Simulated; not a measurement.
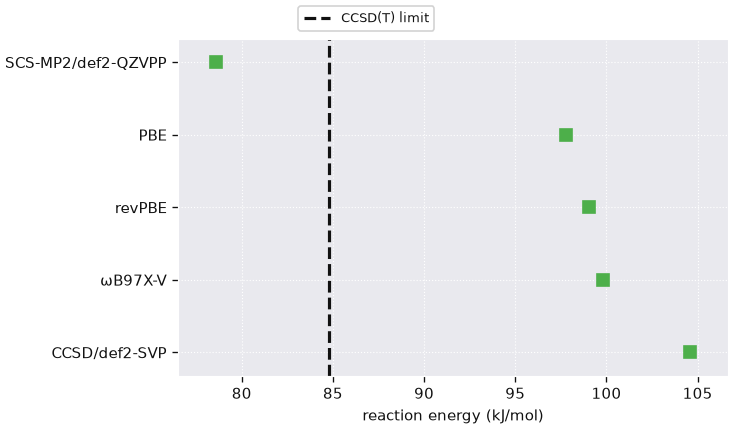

Electronic reaction energy of SnH₄SeO ([OH][SnH2][SeH]) + ZrH₃Se₃F ([F][Zr]([SeH])([SeH])[SeH]) → ZrH₄Se₄ ([SeH][Zr]([SeH])([SeH])[SeH]) + SnH₃OF ([OH][SnH2][F]) (SMILES in brackets) at several levels (functionals in def2-TZVPP unless a basis is named), isolated molecules at PBE0-D4 triple-zeta geometries, minima by their frequencies, no zero-point or thermal terms. The line is frozen-core CCSD(T) at the basis limit (MP2 extrapolated from triple and quadruple zeta, plus CCSD(T) less MP2 in a smaller set). No dispersion term is added to PBE and revPBE. The distance of SCS-MP2/def2-QZVPP and CCSD/def2-SVP to the limit includes basis error. Core potentials past Kr.

### Which level comes closest to the line (CCSD(T) limit), and which misses most?

Closest SCS-MP2/def2-QZVPP (78.6 kJ/mol), against 84.8 kJ/mol; farthest CCSD/def2-SVP (104.6 kJ/mol).

### What range do the values span, the line included?

From 78.6 kJ/mol (SCS-MP2/def2-QZVPP) to 104.6 kJ/mol (CCSD/def2-SVP).

Known limits of this run: no scalar relativity up to krypton; outer-core shells are correlated without core-valence functions, which makes the correlated values less sure; spin-orbit coupling is left out, and with Sn it can shift these values.
